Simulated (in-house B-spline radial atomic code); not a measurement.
Ra²⁺: many-body perturbation calculation

- system: Ra²⁺, core [Xe] 4f14 5d10 6s2 6p6.
- method: relativistic RPA (time-dependent Dirac-Hartree-Fock) and second-order many-body perturbation theory, no-pair Dirac-Coulomb, closed shell, B-spline basis (in-house B-spline radial atomic code)

Input file:
```
basis_form = 2
Z = 88
core_configuration = [Xe] 4f14 5d10 6s2 6p6
rms_radius = 5.7211
mass_number = 226
speed_of_light = 137.035999084
box_radius = 18.686
lmax = 7
intervals = 63
virtual_cutoff = 193600.0
```

Hardware: 1 CPU thread, shared host.

The run was one of a batch that the task file lists, launched with:
```bash
python <driver script> task.json out
```

The program writes its results to a structured record and prints no log; tables and figures of this report are taken from that record.

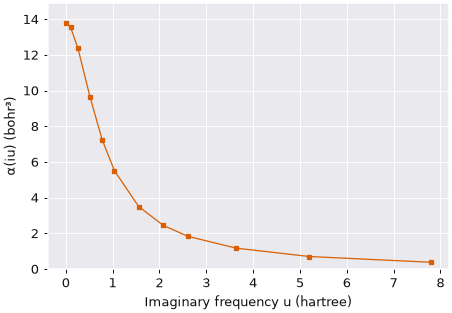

*Dipole polarisability at imaginary frequency of Ra²⁺, [Xe] 4f¹⁴ 5d¹⁰ 6s² 6p⁶. Relativistic RPA on Dirac–Hartree–Fock, no-pair Dirac–Coulomb, finite nucleus, computed with a B-spline radial code.*

The static dipole polarisability is 13.8 bohr³; α(iu) falls to half of it near u = 0.82 hartree. The Casimir–Polder integral gives C₆ = 122 hartree bohr⁶ for two such species.

Results in brief:

| quantity | value |
| --- | --- |
| outcome | converged |
| wall time | 19 s |
